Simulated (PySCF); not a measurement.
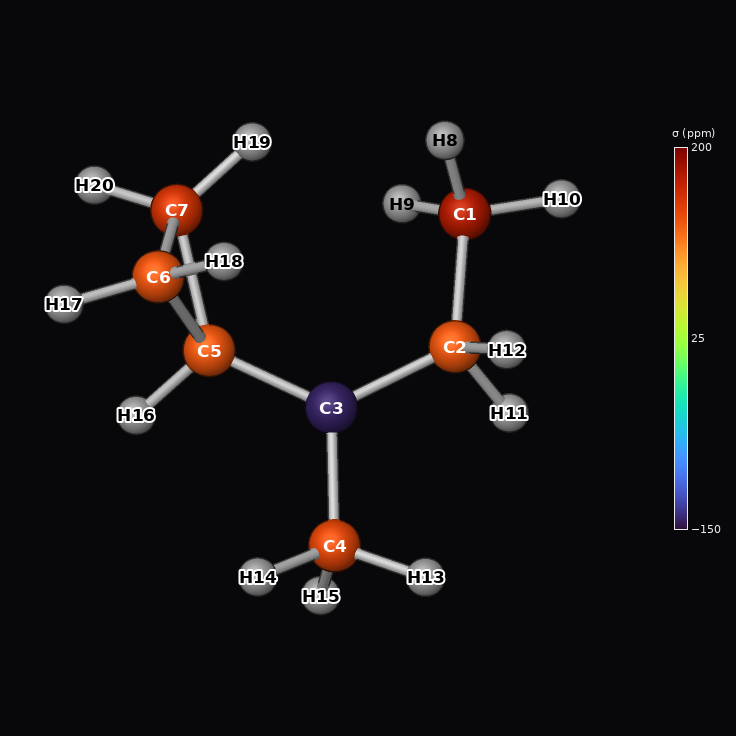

Atoms are coloured by their isotropic NMR shieldings (C only, the others grey). State: charge +1, singlet. Geometry: an image of a reaction path computed with GFN2-xTB, not a minimum. Level of theory: GIAO PBE0/pcSseg-1 NMR shielding, non-relativistic, gas phase (PySCF 2.14.0).

List the isotropic NMR shieldings of the C atoms.

| atom | σ (ppm) |
| --- | --- |
| C1 | 172.5 |
| C2 | 131.2 |
| C3 | −140.7 |
| C4 | 139.1 |
| C5 | 130.6 |
| C6 | 131.9 |
| C7 | 150.8 |

Run time: the PBE0/pcSseg-1 NMR shielding run behind this (20 atoms in its input) took 20 s (wall time) on one thread of Intel Xeon Platinum 8488C, with a peak memory of 0.87 GiB. The host was shared with other jobs.
